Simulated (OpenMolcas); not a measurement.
**HF/cc-pVTZ-DK (sfX2C, Cholesky decomposition, electric field -0.005 a.u., field axis y) run of C2H2FSi− (SMILES C#C[SiH-]F)**

What is the vertical singlet–triplet gap of C2H2FSi− at HF/cc-pVTZ-DK (sfX2C, Cholesky decomposition, electric field -0.005 a.u., field axis y)? 

Program for the calculation: OpenMolcas 26.06.

4 further runs of the same task are left out: 4 set aside as unsound or not needed.

**1. The system as given**

C2H2FSi− has 6 atoms, charge -1, and is taken as a singlet. SMILES: `C#C[SiH-]F`. The coordinates come from a GFN2-xTB relaxation.

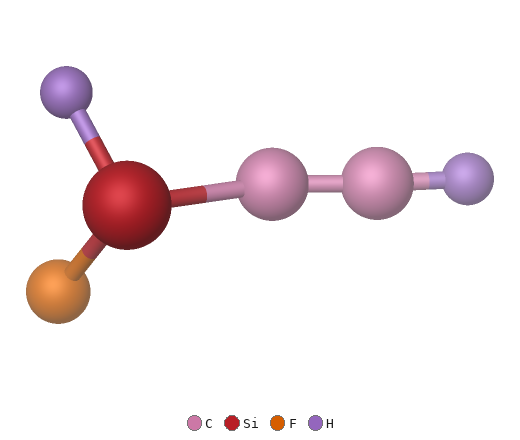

Viewed from a chosen angle; carbon pink, silicon red, fluorine orange, hydrogen purple.

**2. The energy at HF/cc-pVTZ-DK (sfX2C, Cholesky decomposition, electric field -0.005 a.u., field axis y)**

Contents of job.inp:

```
>>> EXPORT MOLCAS_PRINT=2

&gateway
  xbas
  C.cc-pVTZ-DK
  Si.cc-pVTZ-DK
  F.cc-pVTZ-DK
  H.cc-pVTZ-DK
  End of Basis
  zmat
  C1
  C2 1 1.210246
  Si3 2 1.868745 1 160.15031
  F4 3 1.726337 2 99.93226 1 -126.47882
  H5 1 1.061797 4 157.46743 3 166.71396
  H6 3 1.523497 4 94.77707 2 100.77372
  End of ZMAT
  rx2c

&seward
  medium
  expert

&ffpt
  dipole
  Y 0.005

&scf
  charge=-1
  prorbitals=1
```

Started as:

```bash
$ export MOLCAS_MEM=1860
$ pymolcas job.inp > job.log
```

Standard output:

```text
--- Start Module: gateway ---
[...]
--- Stop Module: gateway /rc=_RC_ALL_IS_WELL_ ---
[...]
 ###    WARNING:  EXPERT option is ON!                                       ###
 ###############################################################################
               SEWARD will generate:
[...]
      Basis functions          152
[...]
--- Start Module: ffpt ---
[...]
--- Stop Module: ffpt /rc=_RC_ALL_IS_WELL_ ---
--- Start Module: scf ---
[...]
       Convergence after  16 Iterations
[...]
::    Total SCF energy                               -466.0476038326
[...]
      Total spin, S                                     0.0000000000
[...]
      Total electronic charge=   38.000000
      Total            charge=   -1.000000
[...]
      Dipole Moment (debye):
      Origin of the operator (angstrom)=    0.1814   -0.3417    2.3062
                   X= -9.2575E-01               Y= -9.3103E-01               Z= -2.4401E+00           Total=  2.7709E+00
      Center of Charge (angstrom)
[...]
--- Stop Module: scf /rc=_RC_ALL_IS_WELL_ ---
[...]
```

Run time: 27 s. Hardware: 1 thread of Arm Neoverse V1, shared host; peak memory 0.25 GiB.

**3. The triplet, same level**

Contents of job.inp:

```
>>> EXPORT MOLCAS_PRINT=2

&gateway
 xbas
 C.cc-pVTZ-DK
 Si.cc-pVTZ-DK
 F.cc-pVTZ-DK
 H.cc-pVTZ-DK
 End of Basis
 zmat
 C1
 C2 1 1.210246
 Si3 2 1.868745 1 160.15031
 F4 3 1.726337 2 99.93226 1 -126.47882
 H5 1 1.061797 4 157.46743 3 166.71396
 H6 3 1.523497 4 94.77707 2 100.77372
 End of ZMAT
 rx2c

&seward
 medium
 expert

&ffpt
 dipole
 Y 0.005

&scf
 uhf
 charge = -1
 spin = 3
 prorbitals = 1
```

Started as:

```bash
$ export MOLCAS_MEM=1860
$ pymolcas job.inp > job.log
```

Standard output:

```text
--- Start Module: gateway ---
[...]
--- Stop Module: gateway /rc=_RC_ALL_IS_WELL_ ---
[...]
 ###    WARNING:  EXPERT option is ON!                                       ###
 ###############################################################################
               SEWARD will generate:
[...]
      Basis functions          152
[...]
--- Start Module: ffpt ---
[...]
--- Stop Module: ffpt /rc=_RC_ALL_IS_WELL_ ---
--- Start Module: scf ---
[...]
       Convergence after  27 Iterations
[...]
::    Total SCF energy                               -465.9530940230
[...]
      Total spin, S                                     1.0371830921
[...]
      Dipole Moment (debye):
      Origin of the operator (angstrom)=    0.1814   -0.3417    2.3062
                   X=  1.9214E-01               Y= -1.1475E+00               Z= -1.4506E+00           Total=  1.8596E+00
      Center of Charge (angstrom)
[...]
--- Stop Module: scf /rc=_RC_ALL_IS_WELL_ ---
[...]
```

It took 51 s on 1 thread of Arm Neoverse V1, shared host; peak memory 0.25 GiB.

**4. Results**

At HF/cc-pVTZ-DK (sfX2C, Cholesky decomposition, electric field -0.005 a.u., field axis y):

```
                                                      quantity          value
                                         singlet: total energy  -466.04760 Eh
singlet: HOMO–LUMO gap (to an unbound level, set by the basis)        9.75 eV
                                         triplet: total energy  -465.95309 Eh
                                                 triplet: ⟨S²⟩          2.113
              vertical energy of the triplet above the singlet       2.572 eV
```

At this shape the triplet lies 2.57 eV (248 kJ/mol) above the singlet. Its highest level lies above zero, so the electron may be held by the basis, which then sets this gap. Mulliken charges (singlet) run from -0.51 on F4 to +0.16 on H5; they depend strongly on the basis. ⟨S²⟩ (triplet) is 2.11 where a pure triplet has 2.00: the reference is spin-contaminated. Mulliken charges (triplet) run from -0.48 on F4 to +0.15 on H5; they depend strongly on the basis. The HOMO (triplet) lies at positive energy, 0.72 eV: the electron is unbound at this level or held by a compact basis; values depend on the basis.
